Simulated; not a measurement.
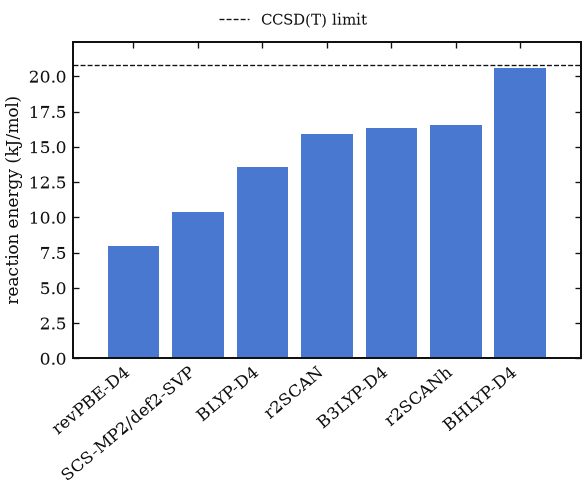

Electronic reaction energy of CH₅AlOS (C[S][AlH][OH]) + CH₇BSSi (C[SiH2]BS) → CH₇AlOSi (C[SiH2][AlH][OH]) + CH₅BS₂ (CSBS) (SMILES in brackets) at several levels (functionals in def2-TZVPP unless a basis is named), isolated molecules at PBE0-D4 triple-zeta geometries, minima by their frequencies, no zero-point or thermal terms. The line is frozen-core CCSD(T) at the basis limit (MP2 extrapolated from triple and quadruple zeta, plus CCSD(T) less MP2 in a smaller set). No dispersion term is added to r2SCAN and r2SCANh. The distance of SCS-MP2/def2-SVP to the limit includes basis error.

### What range do the values span, the line included?

From 8.0 kJ/mol (revPBE-D4) to 20.8 kJ/mol (CCSD(T) limit).

### Give the values.

| level | kJ/mol | less CCSD(T) limit |
| --- | --- | --- |
| revPBE-D4 | 8.0 | −12.8 |
| SCS-MP2/def2-SVP | 10.4 | −10.4 |
| BLYP-D4 | 13.6 | −7.2 |
| r2SCAN | 15.9 | −4.9 |
| B3LYP-D4 | 16.3 | −4.5 |
| r2SCANh | 16.6 | −4.2 |
| BHLYP-D4 | 20.6 | −0.2 |
| CCSD(T) limit | 20.8 | 0.0 |

Caveats: one conformer of each flexible molecule.
